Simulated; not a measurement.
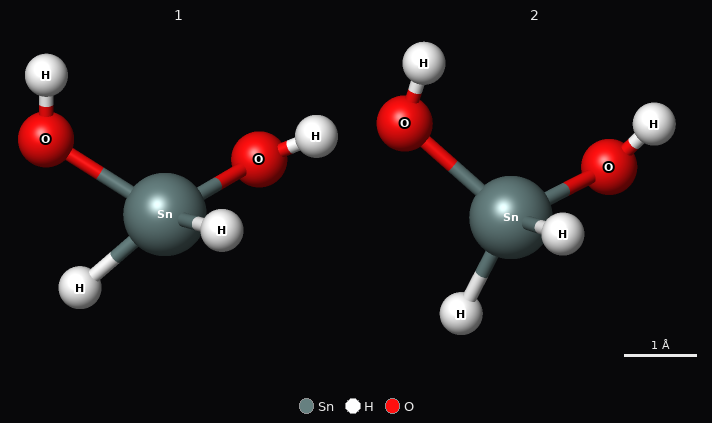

Two geometries of SnH$_{4}$O$_{2}$, drawn at one scale. One is the start of a relaxation, the other its converged end. Style: ball-and-stick. Shown from a free direction.

Computed with an electronic-structure code, RKS PBE0-D4/def2-SVP. Settings: no spin polarisation; force threshold 0.03 eV/Å; at most 50 steps.

**Which of the two is the end point?**

Structure 2 is the relaxed one. The run was meant to prepare an end point of a later path (reaction) calculation, from a guessed geometry; whether the relaxed structure still is that end point isn't judged here. The atom that moves furthest after the best rigid fit is an H atom (0.51 Å). Largest moves by element: H 0.51 Å, O 0.23 Å, Sn 0.15 Å. Near-neighbour distances that change, for instance: O–Sn 1.961 → 1.983 Å, H–Sn 1.711 → 1.697 Å, H–Sn 1.714 → 1.718 Å. Bond angles that change, for instance: H–Sn–O 75.6° → 104.5°, H–Sn–O 115.4° → 105.8°, H–Sn–H 127.0° → 118.5°. Over 6 geometry steps the energy falls by 11.1 kcal/mol. The largest force component goes from 1.2 to 0.01 eV/Å. The run took 38 s on 1 thread of Arm Neoverse N1, with other jobs on the host, peak memory 0.17 GiB.
